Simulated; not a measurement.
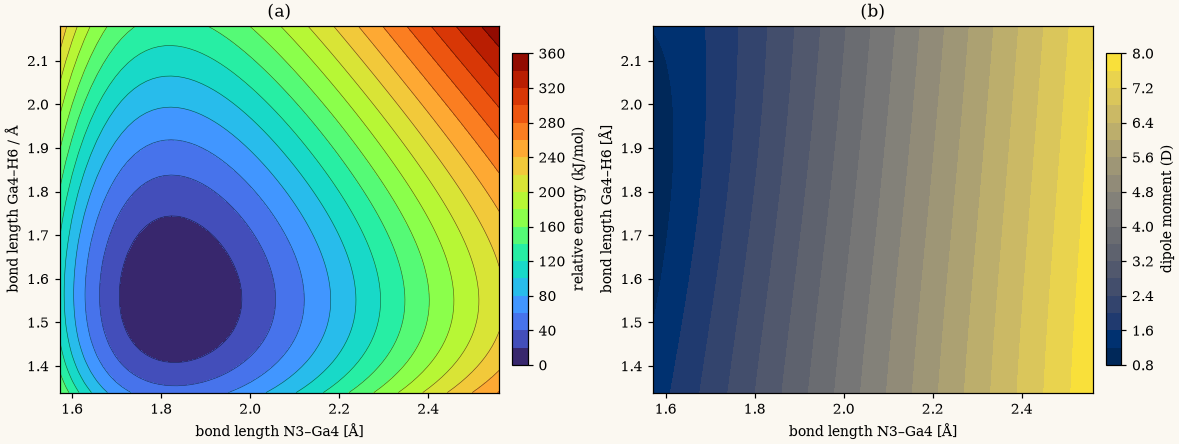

CH₂GaNO, SMILES O=C=[N][GaH2]. First axis: bond length N3–Ga4. Second axis: bond length Ga4–H6. Nothing is relaxed (all other coordinates rigid). Grid: 13 × 13 points. Points are written as (first, second). All energies are given in kJ/mol relative to the relaxed molecule at the same level. Computed with an electronic-structure code, RKS PBE0-D4/def2-SVP.

Panel (a) is the energy and panel (b) the computed dipole moment on the same grid.

The picture shows filled contours. Between grid points the surface is interpolated.

How does the dipole moment vary over the map, and what is it at the lowest grid point?

Answer. Leaving out the highest fifth of the energies, it runs from 1.0 D at (1.572 Å, 1.829 Å) to 7.4 D at (2.477 Å, 1.409 Å). At the lowest grid point, (1.819 Å, 1.549 Å), it is 2.7 D.

Cost: the run behind this (6 atoms in its input) took 8.4 min of wall time on one thread of Arm Neoverse V2. The host was shared, so the time is rough. The program was a development build.
